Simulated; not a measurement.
# 1T-GeSe2 monolayer in a perpendicular field

Wanted: the out-of-plane response of the 1T-GeSe2 monolayer. A positive field points along +c.

Main program and level: unnamed code; plane-wave DFT, PBE-D3(BJ), built-in PAW.

**1. Set-up**

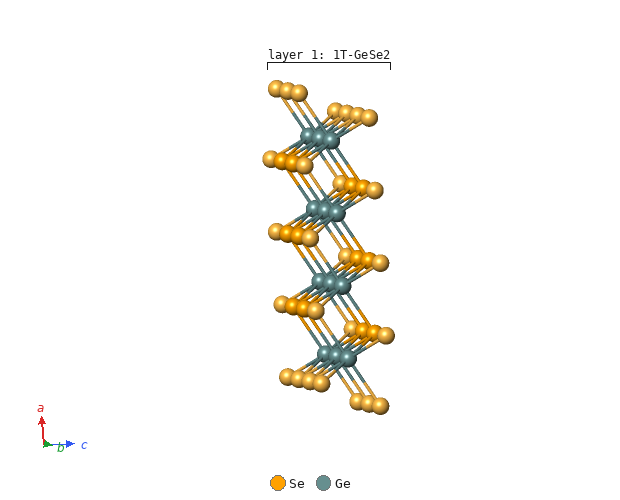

The starting structure, seen from the side, with the c axis across the page (selenium orange, germanium teal). 3×2×1 cells are drawn. Some periodic images of atoms are drawn too.

The cell holds 3 atoms: 2 Se and 1 Ge. Its edges and angles: a = 3.289 Å, b = 3.289 Å, c = 36.196 Å, α = 90.0°, β = 90.0°, γ = 120.0°. Vacuum lies along c.

**2. Relaxing the slab**

The starting cell is a guess, so the in-plane lattice and the atoms are relaxed first, with the slab cut off from its images along the normal.

File input.yaml:

```yaml
crystal:
  lattice:
    - [3.28874, 0.0, 0.0]
    - [-1.64437, 2.8481323864, 0.0]
    - [0.0, 0.0, 36.1959427854]
  atoms:
    - { symbol: Se, position: [0.6666666667, 0.3333333333, 0.4641404176] }
    - { symbol: Ge, position: [0.0, 0.0, 0.5] }
    - { symbol: Se, position: [0.3333333333, 0.6666666667, 0.5358595824] }
  periodic: [true, true, false]
kpoints:
  mp_grid: { grid: [12, 12, 1] }
hamiltonian:
  xc: pbe
  dispersion: d3bj
scf:
  occupations: { method: fermi_dirac, width: 0.05 }
  convergence: { dr2_threshold: 1.0e-09 }
relax:
  f_tol: 0.004
  max_steps: 90
  cell: {}
output:
  write_potential: true
  write_density: true
  volumetric_format: npy
```

Launch:

```sh
$ dft run input.yaml --threads 2 --pin off --max-ram 3072MiB --backend cpu --events-out ev --progress --plain --runs-dir out
```

Numbers of over 12 decimals in the logs are rounded to 6 here.

Log:

```text
Warning: relax.cell: scf.convergence.dr2_threshold = 1e-9 eV is looser than the 1.89086227033e-10 eV advised for a relaxation that steers and ends on the stress (1e-10 eV for each atom of the cell: 3, times the square of relax.cell.stress_2d_tol = 0.05 N/m over 12.6 Å (the atoms' height at the walk's start and 5 Å past either face), 3.970e-2 GPa, over a crystal's default 0.05). What an SCF threshold leaves in a stress goes as its square root, and in the free energy as the threshold itself, and one threshold admits the most on a small cell: [figures from the program's tests cut] Set scf.convergence.dr2_threshold to 1.89086227033e-10 eV or tighter. [rest of the remark cut]
Engine: dft, x86_64-unknown-linux-gnu
Pseudopotentials: kind: paw
Pseudopotential: Se, paw, valence charge 16, recommended cutoff 420 eV (normal), Se.paw
Pseudopotential: Ge, paw, valence charge 14, recommended cutoff 420 eV (normal), Ge.paw
Functional definition: PBE
  parameter kappa = 0.804
  parameter beta = 0.066725
  exchange = pbe_x(kappa = kappa, mu = beta*pi^2/3)
  correlation = pbe_c(beta = beta)
Crystal: 3 atoms, lattice volume = 339.039 Å³
Basis set: ecut = 420 eV, 6757 PW (Γ), exchange–correlation on 48×48×486 points (8 copies of the dense FFT grid, shifted against one another)
Bands: 28, of which v1, the nominal top of the filled ones, is band 23 counted from 1 (22 counted from 0)
Symmetry: 12 space group operations
Space group: P-3m1 (ITA 164), of the structure as read, at distance tolerance 7.0e-5 Å
k-points: 19 of 144
Non-local potential: Se, projectors of the file, l = 0: 2, l = 1: 2, l = 2: 3, l = 3: 1
Non-local potential: Ge, projectors of the file, l = 0: 2, l = 1: 2, l = 2: 3, l = 3: 1
PAW form: soft (Blöchl's): semilocal exchange-correlation on the pseudo side does not see the compensation charge
PAW one-centre angular grid: Se, 590 points (default); XC on 64 Gauss nodes
PAW one-centre angular grid: Ge, 590 points (default); XC on 64 Gauss nodes
Initial density: superposition of atomic densities (neutral atoms: chi_scale 0, normalization atom), corrected by the library's trained network
Initial wavefunctions: pseudopotential atomic-orbital guess
Functional: x = pbe(κ = 0.804, μ = 0.219515), c = pbe(β = 0.066725)
SCF iter   1: F=—  HF=-15232.172253 eV  |F-HF|=—  |Δ(HF+E_count)|=         —  Δρ=1.28e-3  dr2=1.61e-2  ethr=1.77e-3  ⟨swp⟩=14.8  Hψ=3929  notcnv=0
preconditioner: auto → LDOS  [insulator: Δε(μ)=0.226 eV  Ē_g=11.761 eV  σ=0.050 eV  W_gap=0.54  n_scr=22 (ndim 8)  ℏωp=8.1 eV  f_vac=0.820  D(μ)=0.61/eV (n_scr^D=6)  ε∞_Penn≈1.5  β→1.0]
SCF iter   2: F=—  HF=-15232.180314 eV  |F-HF|=—  |Δ(HF+E_count)|=   8.06e-3  Δρ=1.30e-3  dr2=2.72e-2  ethr=3.50e-5  ⟨swp⟩=4.7  Hψ=1653  notcnv=0  defer=14
SCF iter   3: F=—  HF=-15232.173553 eV  |F-HF|=—  |Δ(HF+E_count)|=   6.76e-3  Δρ=2.57e-4  dr2=5.36e-4  ethr=3.50e-5  ⟨swp⟩=4.2  Hψ=1166  notcnv=0  defer=14
SCF iter   4: F=—  HF=-15232.173421 eV  |F-HF|=—  |Δ(HF+E_count)|=   1.32e-4  Δρ=3.32e-5  dr2=5.05e-6  ethr=1.17e-6  ⟨swp⟩=3.9  Hψ=1218  notcnv=0  defer=14
SCF iter   5: F=—  HF=-15232.173406 eV  |F-HF|=—  |Δ(HF+E_count)|=   1.51e-5  Δρ=1.15e-5  dr2=4.12e-7  ethr=1.10e-8  ⟨swp⟩=3.5  Hψ=1228  notcnv=0  defer=14
SCF iter   6: F=—  HF=-15232.173431 eV  |F-HF|=—  |Δ(HF+E_count)|=   2.53e-5  Δρ=3.33e-6  dr2=3.22e-8  ethr=8.96e-10  ⟨swp⟩=3.4  Hψ=1220  notcnv=0  defer=13
SCF iter   7: F=—  HF=-15232.173431 eV  |F-HF|=—  |Δ(HF+E_count)|=   2.49e-8  Δρ=9.55e-7  dr2=2.56e-9  ethr=6.99e-11  ⟨swp⟩=3.7  Hψ=1276  notcnv=0  defer=13
SCF iter   8: F=-15232.173431 eV  HF=-15232.173431 eV  |F-HF|=2.09e-9  |Δ(HF+E_count)|=   9.72e-9  Δρ=3.02e-7  dr2=2.18e-10  ethr=2.17e-12  ⟨swp⟩=12.1  Hψ=3978  notcnv=0
SCF 1 converged in 8 iterations: F = -15232.173431 eV  dr2 = 2.18e-10
  greatest PAW one-centre occupation: 1.000 electrons in one spin orbital (limit 2), on the Se atom at site 2 (counted from 0), in its partial waves of l = 2
relax step   1: F+E_penalty+E_count = -15232.17343086 eV  Δ(F+E_penalty+E_count) = +0.000e0 eV  max|allowed force component| = 5.568e0 eV/Å  Δτ_max = 0.0000 Å  P = +24.330 N/m  Ω = 339.039 Å³  fix = [c, alpha, beta]  reactions: c +0.000 N/m  (8 SCF iters, accepted)
Crystal: 3 atoms, lattice volume = 346.920 Å³
Basis set: ecut = 420 eV, 6901 PW (Γ), exchange–correlation on 48×48×486 points (8 copies of the dense FFT grid, shifted against one another)
Initial density: handed on by an earlier stage of this run
Initial wavefunctions: those handed on with the density
iter 1 solved again at ethr=1.69e-4 eV; its pass at ethr=3.10e-3 eV (dr2=7.78e-2 eV) is discarded
SCF iter   1: F=—  HF=-15233.735916 eV  |F-HF|=—  |Δ(HF+E_count)|=         —  Δρ=5.33e-3  dr2=7.88e-2  ethr=1.69e-4  ⟨swp⟩=2.9  Hψ=3626  notcnv=0
preconditioner: auto → LDOS  [metal: Δε(μ)=0.085 eV  Ē_g=10.908 eV  σ=0.050 eV  W_gap=0.38  n_scr=22 (ndim 8)  ℏωp=8.0 eV  f_vac=0.809  D(μ)=1.03/eV (n_scr^D=8)  β→1.0]
SCF iter   2: F=—  HF=-15233.723947 eV  |F-HF|=—  |Δ(HF+E_count)|=   1.20e-2  Δρ=1.58e-3  dr2=8.04e-3  ethr=1.69e-4  ⟨swp⟩=3.6  Hψ=1316  notcnv=0
SCF iter   3: F=—  HF=-15233.720072 eV  |F-HF|=—  |Δ(HF+E_count)|=   3.88e-3  Δρ=3.51e-4  dr2=4.24e-4  ethr=1.75e-5  ⟨swp⟩=3.1  Hψ=1264  notcnv=0  defer=1
SCF iter   4: F=—  HF=-15233.719668 eV  |F-HF|=—  |Δ(HF+E_count)|=   4.04e-4  Δρ=7.73e-5  dr2=2.28e-5  ethr=9.21e-7  ⟨swp⟩=3.1  Hψ=1231  notcnv=0  defer=1
SCF iter   5: F=—  HF=-15233.719679 eV  |F-HF|=—  |Δ(HF+E_count)|=   1.10e-5  Δρ=2.63e-5  dr2=4.79e-6  ethr=4.95e-8  ⟨swp⟩=3.1  Hψ=1184  notcnv=0  defer=1
SCF iter   6: F=—  HF=-15233.719682 eV  |F-HF|=—  |Δ(HF+E_count)|=   2.98e-6  Δρ=9.04e-6  dr2=4.03e-7  ethr=1.04e-8  ⟨swp⟩=3.5  Hψ=1122  notcnv=0  defer=1
SCF iter   7: F=—  HF=-15233.719704 eV  |F-HF|=—  |Δ(HF+E_count)|=   2.16e-5  Δρ=3.37e-6  dr2=3.29e-8  ethr=8.76e-10  ⟨swp⟩=3.4  Hψ=886  notcnv=0  defer=1
SCF iter   8: F=—  HF=-15233.719704 eV  |F-HF|=—  |Δ(HF+E_count)|=   6.24e-8  Δρ=9.04e-7  dr2=1.89e-9  ethr=7.16e-11  ⟨swp⟩=3.8  Hψ=1311  notcnv=0  defer=1
SCF iter   9: F=-15233.719704 eV  HF=-15233.719704 eV  |F-HF|=6.57e-10  |Δ(HF+E_count)|=   6.97e-9  Δρ=1.43e-7  dr2=4.14e-11  ethr=2.17e-12  ⟨swp⟩=10.8  Hψ=3532  notcnv=0
SCF 2 converged in 9 iterations: F = -15233.719704 eV  dr2 = 4.14e-11
relax step   2: F+E_penalty+E_count = -15233.71970368 eV  Δ(F+E_penalty+E_count) = -1.546e0 eV  max|allowed force component| = 1.406e0 eV/Å  Δτ_max = 0.1953 Å  P = +12.406 N/m  Ω = 346.920 Å³  energy of the carried Pulay correction = -2.793e-4 eV  fix = [c, alpha, beta]  reactions: c +0.000 N/m  (9 SCF iters, accepted)
[...]
SCF iter   7: F=—  HF=-15234.187979 eV  |F-HF|=—  |Δ(HF+E_count)|=   2.24e-7  Δρ=9.93e-7  dr2=3.22e-9  ethr=1.42e-10  ⟨swp⟩=3.0  Hψ=1068  notcnv=0  defer=1
SCF iter   8: F=-15234.187979 eV  HF=-15234.187979 eV  |F-HF|=2.32e-9  |Δ(HF+E_count)|=   1.53e-8  Δρ=3.16e-7  dr2=4.23e-10  ethr=2.17e-12  ⟨swp⟩=11.3  Hψ=3908  notcnv=0
SCF 3 converged in 8 iterations: F = -15234.187979 eV  dr2 = 4.23e-10
relax step   3: F+E_penalty+E_count = -15234.18797884 eV  Δ(F+E_penalty+E_count) = -4.683e-1 eV  max|allowed force component| = 6.140e-1 eV/Å  Δτ_max = 0.0028 Å  P = +3.984 N/m  Ω = 381.157 Å³  energy of the carried Pulay correction = -1.422e-3 eV  fix = [c, alpha, beta]  reactions: c +0.000 N/m  (8 SCF iters, accepted)
[...]
relax step   4: F+E_penalty+E_count = -15234.26709583 eV  Δ(F+E_penalty+E_count) = -7.912e-2 eV  max|allowed force component| = 1.513e-1 eV/Å  Δτ_max = 0.0175 Å  P = +0.910 N/m  Ω = 397.311 Å³  energy of the carried Pulay correction = -1.924e-3 eV  fix = [c, alpha, beta]  reactions: c +0.000 N/m  (8 SCF iters, accepted)
[...]
relax step   5: F+E_penalty+E_count = -15234.27221185 eV  Δ(F+E_penalty+E_count) = -5.116e-3 eV  max|allowed force component| = 1.976e-2 eV/Å  Δτ_max = 0.0062 Å  P = +0.098 N/m  Ω = 402.209 Å³  energy of the carried Pulay correction = -2.072e-3 eV  fix = [c, alpha, beta]  reactions: c +0.000 N/m  (7 SCF iters, accepted)
[...]
relax step   6: F+E_penalty+E_count = -15234.27226015 eV  Δ(F+E_penalty+E_count) = -4.830e-5 eV  max|allowed force component| = 9.113e-3 eV/Å  Δτ_max = 0.0023 Å  P = +0.013 N/m  Ω = 402.572 Å³  energy of the carried Pulay correction = -2.083e-3 eV  fix = [c, alpha, beta]  reactions: c +0.000 N/m  (5 SCF iters, accepted)
[...]
relax step   7: F+E_penalty+E_count = -15234.27226772 eV  Δ(F+E_penalty+E_count) = -7.573e-6 eV  max|allowed force component| = 7.947e-4 eV/Å  Δτ_max = 0.0010 Å  P = +0.006 N/m  Ω = 402.725 Å³  energy of the carried Pulay correction = -2.088e-3 eV  fix = [c, alpha, beta]  reactions: c +0.000 N/m  (5 SCF iters, accepted)
[...]
relax step   8: F+E_penalty+E_count = -15234.27604020 eV  Δ(F+E_penalty+E_count) = -3.772e-3 eV  max|allowed force component| = 2.122e-3 eV/Å  Δτ_max = 0.0000 Å  P = +0.087 N/m  Ω = 402.725 Å³  fix = [c, alpha, beta]  reactions: c +0.000 N/m  stress off target by 8.69e-2 N/m on what of the cell is left free  SCF on the basis re-selected at this cell (its energy is not comparable with the rows above)  (7 SCF iters)
[...]
relax step   9: F+E_penalty+E_count = -15234.27608482 eV  Δ(F+E_penalty+E_count) = -4.462e-5 eV  max|allowed force component| = 2.457e-4 eV/Å  Δτ_max = 0.0010 Å  P = +0.010 N/m  Ω = 403.407 Å³  energy of the carried Pulay correction = -1.442e-5 eV  fix = [c, alpha, beta]  reactions: c +0.000 N/m  (5 SCF iters, accepted)
iter 1 solved again at ethr=8.99e-7 eV; its pass at ethr=3.10e-3 eV (dr2=4.14e-4 eV) is discarded
SCF iter   1: F=—  HF=-15234.273953 eV  |F-HF|=—  |Δ(HF+E_count)|=         —  Δρ=6.16e-5  dr2=3.24e-7  ethr=8.99e-7  ⟨swp⟩=4.7  Hψ=4951  notcnv=0
eigensolver tolerance schedule: the retry pair's looser diagonalisation over-reported the residual by 1273.78 of it (diagonalisation noise at 0.59 of the residual, at the tolerance the schedule requests for it); recorded, not acted on — ethr = c·dr2/N_el stays at c = 1.0e-1
preconditioner: auto → LDOS  [metal: Δε(μ)=0.080 eV  Ē_g=10.034 eV  σ=0.050 eV  W_gap=0.38  n_scr=20 (ndim 8)  ℏωp=7.4 eV  f_vac=0.810  D(μ)=1.24/eV (n_scr^D=8)  β→1.0]
SCF iter   2: F=—  HF=-15234.276101 eV  |F-HF|=—  |Δ(HF+E_count)|=   2.15e-3  Δρ=2.07e-6  dr2=1.94e-8  ethr=7.05e-10  ⟨swp⟩=4.5  Hψ=1448  notcnv=0
SCF iter   3: F=—  HF=-15234.276100 eV  |F-HF|=—  |Δ(HF+E_count)|=   8.14e-7  Δρ=1.23e-6  dr2=9.36e-9  ethr=4.21e-11  ⟨swp⟩=3.6  Hψ=1154  notcnv=0
SCF iter   4: F=-15234.276101 eV  HF=-15234.276100 eV  |F-HF|=1.76e-7  |Δ(HF+E_count)|=   2.59e-7  Δρ=3.16e-7  dr2=2.77e-10  ethr=2.17e-12  ⟨swp⟩=15.1  Hψ=4424  notcnv=0
SCF 10 converged in 4 iterations: F = -15234.276101 eV  dr2 = 2.77e-10
relax step  10: F+E_penalty+E_count = -15234.27610052 eV  Δ(F+E_penalty+E_count) = -1.570e-5 eV  max|allowed force component| = 2.360e-4 eV/Å  Δτ_max = 0.0000 Å  P = +0.010 N/m  Ω = 403.407 Å³  fix = [c, alpha, beta]  reactions: c +0.000 N/m  stress off target by 9.96e-3 N/m on what of the cell is left free  SCF on the basis re-selected at this cell (its energy is not comparable with the rows above)  (4 SCF iters)
basis re-selected at this cell: Δ(F+E_penalty+E_count) = -1.570e-5 eV, ΔP = -0.000 N/m vs the last step (what re-selecting the basis moved, of the pressure what is left beyond the Pulay correction that the steps carried, after the strain that the cell walked since its last selection, with what the two solves' SCF thresholds leave and, on support functions, any second-order correction that the steps lacked; it is no m [...]
WARN: The input density's exchange-correlation potential varies sharply where the density is thin. Do not read a vacuum level from v_tot or v_xc, or from such a field of the output density. On a cell that repeats whose density bears no net charge and no dipole along the vacuum's axis use v_es (v_loc + v_h of the components); under efield.dipole_correction with no amplitude use v_es + v_field, which holds any external [...]
SCF converged after 4 iterations
Free energy (F): -15234.276101 eV
Harris-Foulkes:  -15234.276100 eV  (|F-HF|=1.76e-7)
Internal energy: -15234.266657 eV  (E = F + TS)
E sigma→0 (E₀):  -15234.271379 eV
Entropy (-TS):   -0.009443 eV (-3.148 meV/atom)
Fermi energy:    -5.511675 eV
--- Per-component energies (eV) ---
  E_band       = -1536.639926
  E_kinetic    = 347.849057
  E_local      = -135699.586061  (includes V_loc(G=0)·N_el)
  E_nonlocal   = -771.591447
  E_hartree    = 67362.085663
  E_xc         = -283.245097
  E_vxc        = -260.045637  (∫ρ·V_xc dr)
  E_paw        = -5843.947371  (= ΣΔE_a)
  E_vpaw       = 122.564629  (= ΣTr[D̂ρ^β])
  E_aug_tail   = -0.000872  (compensation charges beyond the density's cutoff)
  E_ewald      = 59654.932635
  E_disp       = -0.763163  (pairwise vdW)
  E_smearing   = -0.009443  (= −TS)
  E_closure    = 0.000000  (closes the sum)
  Σ components = -15234.276101   (vs F -15234.276101, Δ=0.00e0)
--- Forces (eV/Å), atoms counted from 1 ---
  atom   1  Se    -0.00000000    -0.00000000    -0.00023602
  atom   2  Ge     0.00000000    -0.00000000     0.00000000
  atom   3  Se     0.00000000     0.00000000     0.00023602
  max |Σ_I F_I| component: 2.10e-30 eV/Å
--- 2D stress c σ (N/m, compression-positive) ---
        0.009962      -0.000000      -0.000000
       -0.000000       0.009962      -0.000000
       -0.000000      -0.000000       0.000000
  P = ½ c Tr σ = 0.0100 N/m
--- Band table (eV; the first three rows and the last of 19) ---
  k-point 0: bands = [... 19 lower, -6.1021, -6.1021, -5.6584, -5.6584, -4.2890, -2.2830, -1.4135, -1.4135, ... 1 higher]
  k-point 1: bands = [... 19 lower, -6.9870, -6.4331, -6.1240, -5.5433, -3.7683, -1.8992, -1.4204, -1.2366, ... 1 higher]
  k-point 2: bands = [... 19 lower, -7.2341, -6.9781, -6.9294, -5.5485, -3.6383, -1.8288, -0.8155, -0.5173, ... 1 higher]
  k-point 18: bands = [... 19 lower, -10.0017, -9.6853, -6.8317, -6.8317, -4.4357, -0.5081, -0.5081, 0.5592, ... 1 higher]
  the weakly bound empty levels are not read free of the cell's end (no_gap_told)
--- Relaxed structure (8 steps of the walk, 8 accepted, 2 SCFs on fresh bases) ---
  F+E_penalty+E_count = -15234.27610052 eV   max|allowed force component| = 2.360e-4 eV/Å   (the final SCF, on the basis selected at the relaxed cell)
  cell:  # Å, volume = 403.4073 Å³
    - [3.587374, 0, 0]
    - [-1.793687, 3.106757, 0]
    - [0, 0, 36.1959427854]
  atoms:
    - { symbol: Se, position: [0.666667, 0.333333, 0.458006] }
    - { symbol: Ge, position: [0, 0, 0.5] }
    - { symbol: Se, position: [0.333333, 0.666667, 0.541994] }
```

It took 93 s on 2 threads of Intel Xeon at 2.70GHz, shared host; peak memory 0.7 GiB; 3 min of CPU time.

The steps of the relaxation:

```
step  energy less that of the first step (eV)  largest force component (eV/Å)  volume (Å³)
   1                                   0.0000                          5.5677       339.04
   2                                  -1.5463                          1.4063       346.92
   3                                  -2.0145                          0.6140       381.16
   4                                  -2.0937                          0.1513       397.31
   5                                  -2.0988                          0.0198       402.21
   6                                  -2.0988                          0.0091       402.57
   7                                  -2.0988                          0.0008       402.72
  8*                                  -2.1026                          0.0021       402.72
   9                                  -2.1027                          0.0002       403.41
 10*                                  -2.1027                          0.0002       403.41
```

Relaxation steps marked * repeat the geometry before them on a plane-wave basis chosen anew for their cell, so energy and pressure can jump there.

Forces are held to the 12 operations that the run works with; a distortion that breaks them can't arise in this run.

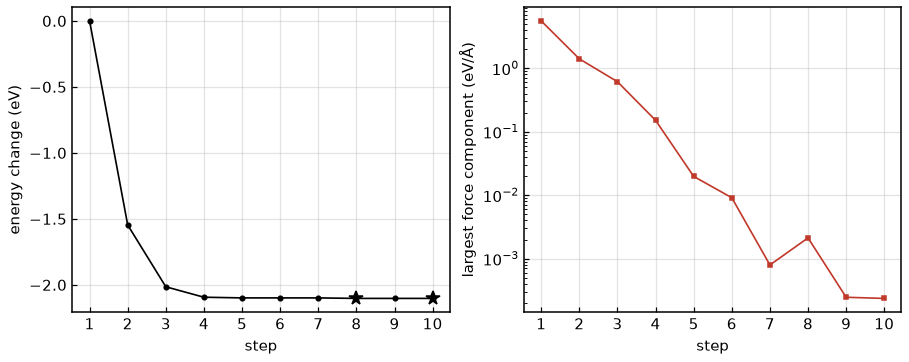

Energy and largest force along the relaxation. Stars mark steps on a basis chosen anew.

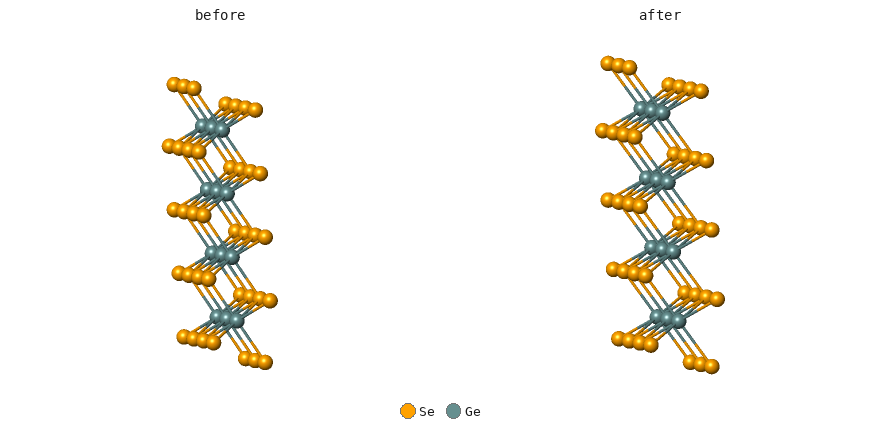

Before and after, at one scale.

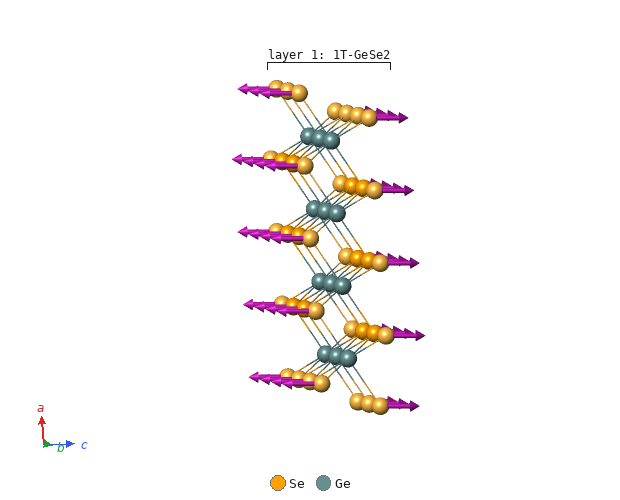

Displacements in the relaxation, exaggerated, measured against the changing cell; the longest in the cell stands for 0.22 Å. 3×2×1 cells are drawn. Some periodic images of atoms are drawn too.

```
cell as run  before  after  change
      a (Å)   3.289  3.587  +9.1 %
      b (Å)   3.289  3.587  +9.1 %
```

The atoms that moved most (Å, along periodic axes as changes of fractional coordinates times the final cell, across vacuum about the mean position):

```
atom     dx     dy      dz  length
 Se3  0.000  0.000   0.222   0.222
 Se1  0.000  0.000  -0.222   0.222
```

The relaxed structure:

```xyz
3
Lattice="3.5874 0.0000 0.0000 -1.7937 3.1068 0.0000 0.0000 0.0000 36.1959" Properties=species:S:1:pos:R:3
Se    1.7937    1.0356   16.5779
Ge    0.0000    0.0000   18.0980
Se    0.0000    2.0712   19.6180
```

Numbers from this step:

```
energy at zero smearing : -15234.2714 eV
```

The lattice constant a goes from 3.289 to 3.587 Å.

(Part 1 of 2 ends here.)

[Logs are printed without paths, hosts, clocks, repeated set-up lines and the standing remarks that a program may print on its own settings, such as how far it seeks lower states.]

[Hosts, paths, dates, database ids (printed as entryN), source tags and the programs' standing remarks are cut or masked in the printed files.]

[Maps of the electrostatic potential energy from the program leave out the sawtooth potential of an applied field or a dipole correction, so their vacuum need not be flat; planar profiles and work functions include it.]
